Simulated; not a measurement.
**Ti$_{3}$Al: single-point calculation**

Ti$_{3}$Al (4 atoms in the cell), computed with DFT, PBE, paw_fr, spin-orbit coupling.

The structure was made by swapping elements on the sites of another compound; it need not be a known phase. The run did not end well.

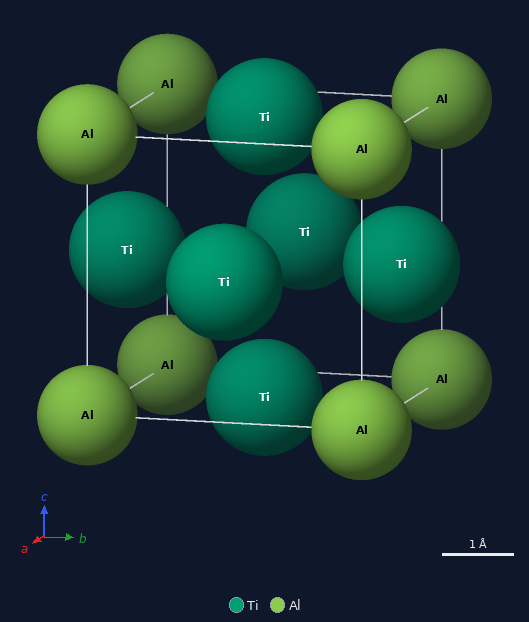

The structure as given in the input (spheres-only view of the cell of the calculation, seen slightly off an axis).

What the run reported:

| quantity | value |
| --- | --- |
| outcome | stopped at the time limit |
| space group (tolerance 0.01 Å) | Pm-3m (221) |
| hardware | 1 thread of Arm Neoverse V2, 128 GiB of memory available, shared host |
| wall time | 1.7 min |
| peak memory | 0.84 GiB |

What went wrong:

Settings chosen away from the usual ones: hamiltonian.pseudopotentials set to {"kind": "paw_fr"}; magnetization set to {"noncollinear": true, "spin_orbit": true}; scf.eigensolver.kind set to davidson; basis.precision set to f64. The run was cut off by its time limit, so the output is incomplete.

Input:
```yaml
crystal:
  lattice:
    - [4.0521071114, 0.0, 0.0]
    - [0.0, 4.0521071114, 0.0]
    - [0.0, 0.0, 4.0500780677]
  atoms:
    - { symbol: Ti, position: [0.0, 0.5, 0.5] }
    - { symbol: Ti, position: [0.5, 0.0, 0.5] }
    - { symbol: Ti, position: [0.5, 0.5, 0.0] }
    - { symbol: Al, position: [0.0, 0.0, 0.0] }
basis:
  ecutwfc: 420
  precision: f64
kpoints:
  mp_grid: { grid: [12, 12, 12] }
hamiltonian:
  xc: pbe
  pseudopotentials: { kind: paw_fr }
scf:
  occupations: { method: gaussian, width: 0.1 }
  eigensolver: { kind: davidson }
output:
  forces: true
  eigenvalues: true
  stress: true
magnetization:
  noncollinear: true
  spin_orbit: true
```

Launch command:
```bash
dft run input.yaml --threads 1 --pin off --max-ram 2560MiB --backend cpu --events-out ev --progress --plain --runs-dir out
```

The program's output:
```
Engine: dft, aarch64-unknown-linux-gnu
Pseudopotentials: kind: paw_fr
Pseudopotential: Ti, paw_fr, valence charge 12, recommended cutoff 420 eV (normal), Ti.paw#standard-fr
Pseudopotential: Al, paw_fr, valence charge 3, recommended cutoff 420 eV (normal), Al.paw#standard-fr
Functional definition: PBE
  parameter kappa = 0.804
  parameter beta = 0.06672455060314922
  exchange = pbe_x(kappa = kappa, mu = beta*pi^2/3)
  correlation = pbe_c(beta = beta)
non-collinear run that drives no moment, with spin-orbit: no starting moment large enough to seed its density (crystal.atoms[].spin), no starting occupations that ask for one, no magnetisation constraint and no magnetic field, so the semilocal B_xc is pinned to zero
Crystal: 4 atoms, lattice volume = 66.501 Å³
Basis set: ecut = 420 eV, 1309 PW (Γ), exchange–correlation on 60×60×60 points (8 copies of the dense FFT grid, shifted against one another)
Bands: 48, of which v1, the nominal top of the filled ones, is band 39 counted from 1 (38 counted from 0)
Symmetry: 16 space group operations + 16 with time reversal
Magnetic group: BNS 123.340 (UNI 1000), of the structure as read, at distance tolerance 4.1e-5 Å
k-points: 196 of 1728
Projection manifold: j_resolved (fully-relativistic pseudo-atomic orbitals)
Non-local potential: Ti, projectors of the file, l = 0: 3, l = 1: 4, l = 2: 6, l = 3: 2
Non-local potential: Al, projectors of the file, l = 0: 2, l = 1: 4, l = 2: 2
PAW form: soft (Blöchl's): semilocal exchange-correlation on the pseudo side does not see the compensation charge
PAW one-centre angular grid: Ti, 590 points (default); XC on 96 Gauss nodes
PAW one-centre angular grid: Al, 110 points (default); XC on 64 Gauss nodes
Initial density: superposition of atomic densities (chi_scale 0.1, normalization cell, long waves kept (reshape's long-wave potential 0.00 eV rms))
Initial wavefunctions: pseudopotential atomic-orbital guess
Functional: x = pbe(κ = 0.804, μ = 0.2195149727645171), c = pbe(β = 0.06672455060314922)
SCF iter   1: F=—  HF=-8038.211575 eV  |F-HF|=—  |Δ(HF+E_count)|=         —  Δρ=4.69e-2  dr2=1.53e0  dr2_m=0.00e0 (ungated)  ethr=1.00e-1  |M|=0.00e0 ∫|m|=0.00e0 μB  |m|>n=0.0e0 m-floor=0.0e0 τ_xc=0.0e0  β_m=0.30  ⟨swp⟩=3.2  Hψ=37664  notcnv=0
preconditioner: auto → Kerker (q_TF=auto, 2.496 Å⁻¹)  [metal: Δε(μ)=0.012 eV  Ē_g=3.361 eV  σ=0.100 eV  W_gap=0.07  n_scr=18 (ndim 8)  ℏωp=17.6 eV  f_vac=0.000  D(μ)=3.74/eV (n_scr^D=32)]
spin=Noncollinear: Kerker preconditioning applied to the charge; magnetization (m_x, m_y, m_z) channels mix plain (no charge-response kernel on spin).
SCF iter   2: F=—  HF=-8037.969906 eV  |F-HF|=—  |Δ(HF+E_count)|=   2.42e-1  Δρ=3.11e-2  dr2=7.03e-1  dr2_m=0.00e0 (ungated)  ethr=3.92e-3  |M|=0.00e0 ∫|m|=0.00e0 μB  |m|>n=0.0e0 m-floor=0.0e0 τ_xc=0.0e0  β_m=0.57  ⟨swp⟩=3.5  Hψ=22500  notcnv=0  defer=8
SCF iter   3: F=—  HF=-8037.802054 eV  |F-HF|=—  |Δ(HF+E_count)|=   1.68e-1  Δρ=1.05e-2  dr2=1.07e-1  dr2_m=0.00e0 (ungated)  ethr=1.80e-3  |M|=0.00e0 ∫|m|=0.00e0 μB  |m|>n=0.0e0 m-floor=0.0e0 τ_xc=0.0e0  β_m=0.78  ⟨swp⟩=4.4  Hψ=25962  notcnv=0  defer=48
```
